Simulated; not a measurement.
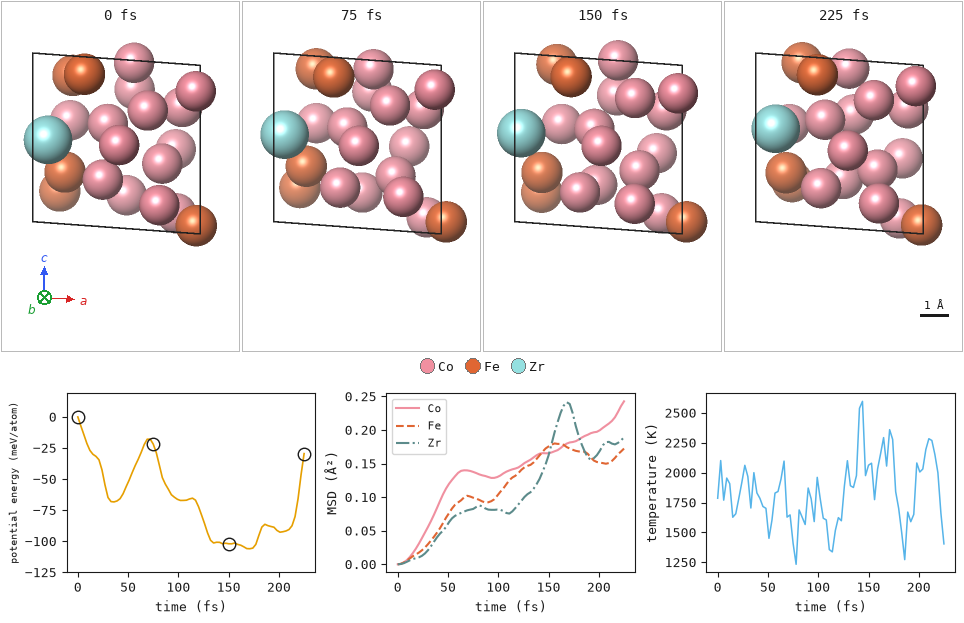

First-principles dynamics of an amorphous cell of composition ZrFe5Co14 (20 atoms in the cell), 225 fs long. It starts from the last geometry of an earlier run, with fresh velocities. Frames and the history of the run. The picture is a spheres-only view of the simulation cell, seen along the b axis.

Level of theory: DFT PBE, scalar-relativistic, plane waves, PAW. Run with plane-wave cutoff 420 eV; k-point mesh 1 × 1 × 1; Fermi-Dirac smearing 0.162 eV; set temperature 1880 K; time step 3 fs.

Input file:
```yaml
crystal:
  lattice:
    - [6.044988, -0.058759, -0.221645]
    - [-0.058759, 6.48541, -0.024563]
    - [-0.221645, -0.024563, 6.070872]
  atoms:
    - { symbol: Co, position: [0.7560990761, 0.1026112547, 0.1528998597] }
    - { symbol: Co, position: [0.8944830452, 0.5745687316, 0.7451382108] }
    - { symbol: Co, position: [0.8542808564, 0.8964639186, 0.4912955802] }
    - { symbol: Co, position: [0.4191314258, 0.3150391165, 0.2799305615] }
    - { symbol: Co, position: [0.7741790904, 0.4426475277, 0.4005281789] }
    - { symbol: Co, position: [0.6055542908, 0.4787343703, 0.9863231029] }
    - { symbol: Co, position: [0.2242274824, 0.8829760766, 0.6174954083] }
    - { symbol: Co, position: [0.5613221988, 0.828653728, 0.1977056354] }
    - { symbol: Co, position: [0.6088075535, 0.8353357288, 0.8291644006] }
    - { symbol: Co, position: [0.8584328218, 0.6844818394, 0.1118926807] }
    - { symbol: Co, position: [0.6873720959, 0.2362087057, 0.7091595069] }
    - { symbol: Co, position: [0.9740164056, 0.014695979, 0.844221442] }
    - { symbol: Co, position: [0.516317101, 0.0346679664, 0.491908205] }
    - { symbol: Co, position: [0.4490922718, 0.5285103322, 0.6121320298] }
    - { symbol: Fe, position: [0.1622817045, 0.9593646693, 0.193678089] }
    - { symbol: Fe, position: [0.3096240085, 0.1542534866, 0.8968184279] }
    - { symbol: Fe, position: [0.2406765093, 0.644388006, 0.8848634082] }
    - { symbol: Fe, position: [0.9771161418, 0.3120046821, 0.0472481745] }
    - { symbol: Fe, position: [0.1932726138, 0.580201333, 0.308404798] }
    - { symbol: Zr, position: [0.091554346, 0.2352188142, 0.4917495922] }
  symmetry: { detect: false }
basis:
  ecutwfc: 420
  xc_grid: 1
kpoints:
  mp_grid: { grid: [1, 1, 1], shift: [0.25, 0.25, 0.25] }
hamiltonian:
  xc: pbe
scf:
  occupations: { method: fermi_dirac, width: 0.162 }
  lower_state_search: "off"
  convergence: { dr2_threshold: 1.0e-05 }
output:
  forces: true
  stress: true
md:
  timestep: 3.0
  n_steps: 75
  ensemble: nvt_langevin
  friction: 0.03
  temperature: 1880.0
  initial_velocities: maxwell_boltzmann
  seed: 88871
```

Command:
```bash
dft run input.yaml --threads 2 --pin off --max-ram 5120MiB --backend cpu --events-out ev --progress --plain --runs-dir out
```

> What do the frames and curves show?

Root-mean-square distances from the starting positions over the second half, with the common drift of all atoms taken out: Co 0.43 Å, Zr 0.40 Å, Fe 0.40 Å. Against the typical shortest distance between atoms in the first frame, about 2.2 Å these are large excursions, but over 225 fs one can't yet tell strong vibration from the start of diffusion. Over the second half the temperature averages 1929 K (spread ±318 K). The potential energy in the second half lies on average 89.6 meV per atom below the first frame. The mean pressure there is −1.2 GPa.

Limits of the set-up: the k-point mesh may be coarse for a cell with partly filled bands; the periodic images lie only 6.0 Å apart, so the values are limited by the cell's size.

The run took 5.4 min on 2 threads of Arm Neoverse V1, with other jobs on the host, peak memory 0.61 GiB.
